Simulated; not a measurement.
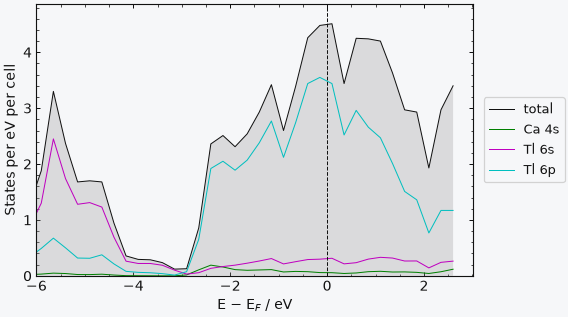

Density of states. Energies are counted from the Fermi level. The partial curves are projected on Löwdin-orthogonalised atomic shells; they sum to less than the total at higher energies, where shells without a projector contribute.

System: CaTl2, space group Cmcm (No. 63), 6 atoms in the cell, a structure borrowed from another compound.

```cif
data_structure
_symmetry_space_group_name_H-M 'P 1'
_symmetry_Int_Tables_number 1
_cell_length_a 4.5583
_cell_length_b 8.5903
_cell_length_c 4.4765
_cell_angle_alpha 90.000
_cell_angle_beta 90.000
_cell_angle_gamma 74.614
_cell_volume 169.00
loop_
_atom_site_label
_atom_site_type_symbol
_atom_site_fract_x
_atom_site_fract_y
_atom_site_fract_z
_atom_site_occupancy
Ca1 Ca 0.09740 0.80520 0.75000 1
Ca2 Ca 0.90260 0.19480 0.25000 1
Tl1 Tl 0.43420 0.13160 0.75000 1
Tl2 Tl 0.56580 0.86840 0.25000 1
Tl3 Tl 0.74490 0.51020 0.75000 1
Tl4 Tl 0.25510 0.48980 0.25000 1
```

DFT with RPBE, PAW plane waves, no spin polarisation, 8×4×8 k mesh, Gaussian smearing of 0.054 eV.

Question: Metal or insulator, and how many states lie at the Fermi level?

Answer: It is a metal. The density of states at the Fermi level is about 4.5 per eV and cell (mean within 0.25 eV), or 0.75 per atom.

Question: Which states dominate at the Fermi level?

Answer: By projected weight, the states within 0.3 eV of the Fermi level are Tl 6p (90 %).

The structure was built from a prototype or by substitution, so it need not be a known phase. The atoms aren't at rest in this cell (largest force 0.4 eV/Å), so the relaxed material can differ. The cell is at 5 GPa in this functional. Spin-orbit coupling is left out, which matters for Tl.

Run time: the run behind this (6 atoms in its input) took 46 s on 2 threads (processor not recorded). The program was a development build.
